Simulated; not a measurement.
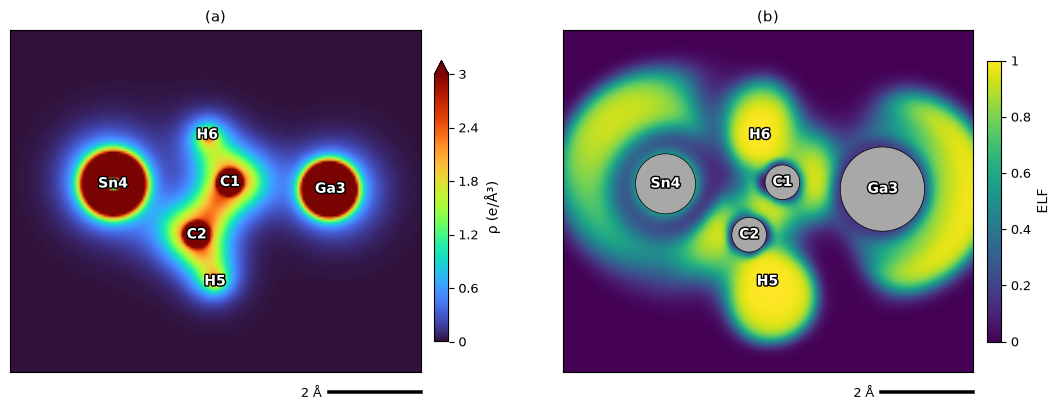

Figure. C$_{2}$H$_{2}$GaSn (charge +1). (a) electron density; (b) electron localisation function on the molecular plane. Grey discs cover the atomic cores in the ELF map.

Geometry: r2SCAN-D4/def2-SVP; core potentials replace the inner electrons of Sn.

Theory: isolated molecule in a Gaussian basis; Kohn-Sham density functional theory, functional PBE0.

Input

```
crystal:
  periodic: [false, false, false]
  atoms:
    - {symbol: C, position_ang: [-1.294612, -0.178681, 0.500682]}
    - {symbol: C, position_ang: [-0.478305, 0.457887, -0.366747]}
    - {symbol: Ga, position_ang: [-3.376420, -0.488106, -0.068938]}
    - {symbol: Sn, position_ang: [1.157407, 0.277372, 0.983216]}
    - {symbol: H, position_ang: [-0.760934, 0.844347, -1.352755]}
    - {symbol: H, position_ang: [-0.933246, -0.554698, 1.510961]}
basis:
  gaussian: {orbitals: def2-TZVPD}
total_charge: 1
hamiltonian: {xc: {name: PBE0}}
output: {forces: true, orbitals: {seedname: orbitals}}
```

Launched as:

```sh
dft run input.yaml --threads 1 --pin off --max-ram 2610MiB --events-out events.jsonl --progress --plain --runs-dir runs
```

**What do the fields say about this system?**

Atoms in the plane: C, Ga, Sn and H.
C–C (1.35 Å): the density is about 2.3 e/Å³ at the midpoint; the ELF peaks at about 0.90 between the atoms, as expected for localised, covalent bonding.
C–Sn (2.13 Å): the density is about 0.68 e/Å³ at the midpoint; the ELF peaks at about 0.85 in the valence shell of C, 0.7 Å from its nucleus, and drops to about 0.20 between the two atoms.
C–Ga (2.18 Å): ρ at the midpoint is about 0.51 e/Å³; the ELF peaks at about 0.95 in the valence shell of C, 0.7 Å from its nucleus, and is about 0.50 at the midpoint.
C–H (1.10 Å): ρ is about 2 e/Å³ halfway; the ELF climbs to about 1 towards the hydrogen, as it does in any bond to H: an ordinary covalent bond to hydrogen.

The run behind this (6 atoms in its input) took 15 s (wall time) on one thread of Arm Neoverse V1. The host was shared, and the program was a development build.
